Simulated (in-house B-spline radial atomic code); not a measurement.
System: U³⁰⁺ (Z = 92, 62 electrons), configuration [Kr] 4d10 4f14 5s2. Level of theory: Dirac-Hartree-Fock, average of configuration, Fermi nucleus, basis-set limit. Computed with an in-house B-spline radial code.

```
Z = 92
electrons = 62.0
configuration = [Kr] 4d10 4f14 5s2
hamiltonian = dirac
method = hf
spin_polarised = False
nucleus = fermi
rms_radius = 5.8571
mass_number = 238
atomic_mass = 238.050786936
speed_of_light = 137.035999084
```

Wanted: the large and small radial components of the 5s1/2 spinor.

The spinor has κ = −1: the large component has l = 0 and 4 radial nodes (r = 0.0154, 0.0635, 0.164 and 0.369 bohr), the small one has l = 1. The small component carries 0.15 % of the norm; ⟨r⟩ = 0.616 bohr and the eigenvalue is −1053 eV.

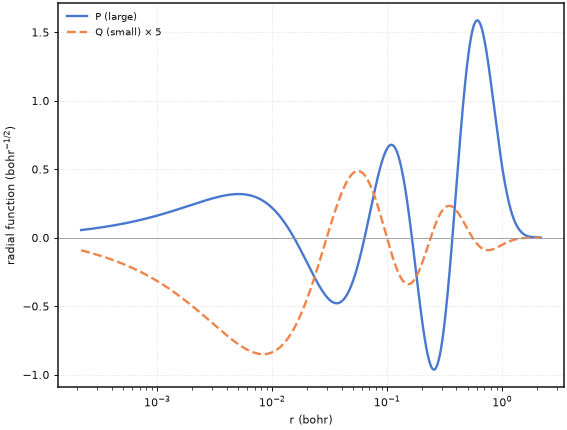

Run time: a run of the calculation behind this took 0.66 s on one thread (processor not recorded).
